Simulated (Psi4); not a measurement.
# C4H8O (2-butanone): B2PLYP/6-31G(d) (density fitting for correlation, spherical functions)

Aim: the vertical singlet–triplet gap of C4H8O (2-butanone) at B2PLYP/6-31G* (density fitting for correlation, spherical functions), from 2 runs. 

The calculation is run with Psi4 1.11.

## 1. The molecule

C4H8O: 13 atoms, total charge 0, spin state singlet. SMILES: `CCC(C)=O`. Geometry: relaxed at PBE0-D4/def2-TZVP. This is one conformer, not always the lowest.

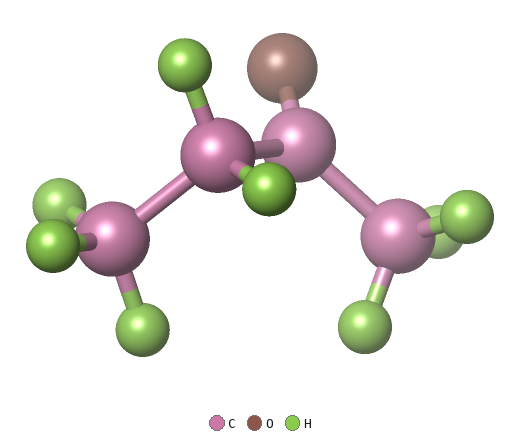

The structure, seen from a chosen angle (carbon pink, oxygen brown, hydrogen green).

## 2. A single-point energy at B2PLYP/6-31G(d) (density fitting for correlation, spherical functions)

Input file input.in:

```
memory 1.6 GB

molecule m {
  0 1
  C     -2.16487025     2.13274490    -0.82770004
  C      0.19653152     1.63763666     0.75626840
  C      1.73401269    -0.47961249    -0.39041742
  C      1.09774191    -3.12239448     0.44729817
  O      3.36163380    -0.06217199    -1.93092215
  H     -3.26884825     3.67797396    -0.02305466
  H     -1.64632940     2.64845116    -2.75654350
  H     -3.38601127     0.46959694    -0.91595025
  H     -0.34336324     1.15726828     2.69342665
  H      1.38195671     3.32516209     0.80011004
  H     -0.94448512    -3.43249853     0.43633776
  H      1.72872146    -3.37731853     2.40089704
  H      2.03617990    -4.50170557    -0.75551250
  units bohr
  symmetry c1
  no_reorient
  no_com
}

set basis 6-31G*
set puream true
set e_convergence 1e-09
set d_convergence 1e-08
set scf_type pk
set dft_radial_points 99
set dft_spherical_points 590
set num_frozen_docc 5

energy("b2plyp")
```

On the command line:

```
$ psi4 -n 1 input.in input.out
```

input.out:

```text
[...]
  Running in c1 symmetry.
[...]
  Nuclear repulsion =  176.998044832696507
[...]
  Multiplicity = 1
[...]
  Nalpha       = 20
  Nbeta        = 20
[...]
    Number of basis functions: 86
[...]
   @RKS iter   1:  -231.74169902244930   -6.16291e-01   7.77096e-03 ADIIS/DIIS
[...]
   @RKS iter  12:  -231.96387093817540   -2.13163e-12   5.77535e-09 DIIS
[...]
    Orbital Energies [Eh]
    ---------------------
    Doubly Occupied:
       1A    -19.722287     2A    -10.709869     3A    -10.622309
       4A    -10.618741     5A    -10.618293     6A     -1.182403
       7A     -0.907302     8A     -0.844465     9A     -0.743776
      10A     -0.612545    11A     -0.546462    12A     -0.539751
      13A     -0.513369    14A     -0.488508    15A     -0.471726
      16A     -0.449994    17A     -0.435838    18A     -0.414514
      19A     -0.396843    20A     -0.307261
[...]
  @RKS Final Energy:  -231.96387093817540
   => Energetics <=
    Nuclear Repulsion Energy =            176.9980448326965075
    One-Electron Energy =                -664.1589491969410801
    Two-Electron Energy =                 271.1484549745794084
    DFT Exchange-Correlation Energy =     -15.9514215485102593
    Empirical Dispersion Energy =           0.0000000000000000
    VV10 Nonlocal Energy =                  0.0000000000000000
    Total Energy =                       -231.9638709381754325
[...]
 Multipole Moments:
 ------------------------------------------------------------------------------------
     Multipole            Electronic (a.u.)      Nuclear  (a.u.)        Total (a.u.)
 ------------------------------------------------------------------------------------
 L = 1.  Multiply by 2.5417464519 to convert [e a0] to [Debye]
 Dipole X            :        -28.4936436           27.6313864           -0.8622572
 Dipole Y            :         -0.6369604            0.4798014           -0.1571589
 Dipole Z            :         14.3988983          -13.6549720            0.7439263
 Magnitude           :                                                    1.1496142
[...]
```

Run time: 24 s. Hardware: 1 thread of Intel Xeon Platinum 8488C (Sapphire Rapids), shared host; peak memory 0.87 GiB.

## 3. The triplet, same level

Input file calc.py:

```python
import psi4

psi4.set_memory(1600000000)
psi4.set_num_threads(1)
psi4.set_output_file('run.log', False)

m = psi4.geometry("""
0 3
C
C 1 1.527326
C 2 1.51177 1 110.31422
C 3 1.505219 2 116.7423 1 -88.75306
O 3 1.206311 4 121.92931 2 -178.84759
H 1 1.091434 2 110.63073 3 -179.20269
H 1 1.091604 6 108.18219 2 -121.17911
H 1 1.092855 6 107.66916 7 -116.55654
H 2 1.094108 3 110.14589 5 -148.40196
H 2 1.091555 9 108.67653 3 -117.87651
H 4 1.093103 3 111.04291 5 -132.96884
H 4 1.094728 11 106.74172 3 118.59866
H 4 1.088346 11 110.32396 12 118.64773
units angstrom
symmetry c1
no_reorient
no_com
""")

options = {'reference': 'uks', 'puream': True, 'e_convergence': 1e-09, 'd_convergence': 1e-08, 'scf_type': 'pk', 'dft_radial_points': 99, 'dft_spherical_points': 590, 'num_frozen_docc': 5, 'maxiter': 200}
psi4.set_options(options)

e, wfn = psi4.energy('b2plyp/6-31G*', return_wfn=True)
print(f'b2plyp/6-31G* energy: {e:.10f} Eh')
```

On the command line:

```
$ python calc.py
```

run.log:

```text
[...]
  Running in c1 symmetry.
[...]
  Nuclear repulsion =  176.998017222249615
[...]
  Multiplicity = 3
[...]
  Nalpha       = 21
  Nbeta        = 19
[...]
    Number of basis functions: 86
[...]
   @UKS iter   1:  -231.63672730740404   -5.11321e-01   6.49610e-03 DIIS/ADIIS
[...]
   @UKS iter  18:  -231.82951946546649   -4.49063e-12   7.17668e-09 DIIS
[...]
   @S^2 Observed:                2.009434924E+00
[...]
    Orbital Energies [Eh]
    ---------------------
    Alpha Occupied:
       1A    -19.807854     2A    -10.635934     3A    -10.631825
       4A    -10.626008     5A    -10.605749     6A     -1.263983
       7A     -0.906905     8A     -0.841851     9A     -0.742299
      10A     -0.642776    11A     -0.585709    12A     -0.560838
      13A     -0.547494    14A     -0.505970    15A     -0.470784
      16A     -0.465127    17A     -0.457296    18A     -0.434296
      19A     -0.412438    20A     -0.370705    21A     -0.159617
    Alpha Virtual:
      22A      0.144056    23A      0.189866    24A      0.198868
      25A      0.213359    26A      0.224052    27A      0.235596
[...]
  @UKS Final Energy:  -231.82951946546649
   => Energetics <=
    Nuclear Repulsion Energy =            176.9980172222496151
    One-Electron Energy =                -663.8974047435820012
    Two-Electron Energy =                 271.0306489428535315
    DFT Exchange-Correlation Energy =     -15.9607808869876013
    Empirical Dispersion Energy =           0.0000000000000000
    VV10 Nonlocal Energy =                  0.0000000000000000
    Total Energy =                       -231.8295194654664897
[...]
 Multipole Moments:
 ------------------------------------------------------------------------------------
     Multipole            Electronic (a.u.)      Nuclear  (a.u.)        Total (a.u.)
 ------------------------------------------------------------------------------------
 L = 1.  Multiply by 2.5417464519 to convert [e a0] to [Debye]
 Dipole X            :          3.7169317           -4.2173181           -0.5003863
 Dipole Y            :         -2.7506834            3.0339617            0.2832782
 Dipole Z            :          2.9610875           -3.0823869           -0.1212994
 Magnitude           :                                                    0.5876620
[...]
```

Standard output:

```text
b2plyp/6-31G* energy: -232.0412800496 Eh
```

Wall time 50 s (1 thread of Intel Xeon Platinum 8488C (Sapphire Rapids), shared host); peak memory 0.87 GiB.

## 4. Results

Level: B2PLYP/6-31G* (density fitting for correlation, spherical functions), 5 core orbitals frozen.

| quantity | value |
| --- | --- |
| singlet: total energy | -232.19070 Eh |
| singlet: HOMO energy (SCF part's orbitals) | -8.36 eV |
| singlet: LUMO energy (SCF part's orbitals) | 1.70 eV |
| singlet: HOMO–LUMO gap (SCF part's orbitals) | 10.06 eV |
| triplet: total energy | -232.04128 Eh |
| triplet: HOMO energy (SCF part's orbitals) (highest over α and β) | -4.34 eV |
| triplet: LUMO energy (SCF part's orbitals) (lowest over α and β) | -1.66 eV |
| triplet: ⟨S²⟩ | 2.009 |
| vertical energy of the triplet above the singlet | 4.066 eV |

In words: At this shape the triplet lies 4.07 eV (392 kJ/mol) above the singlet.
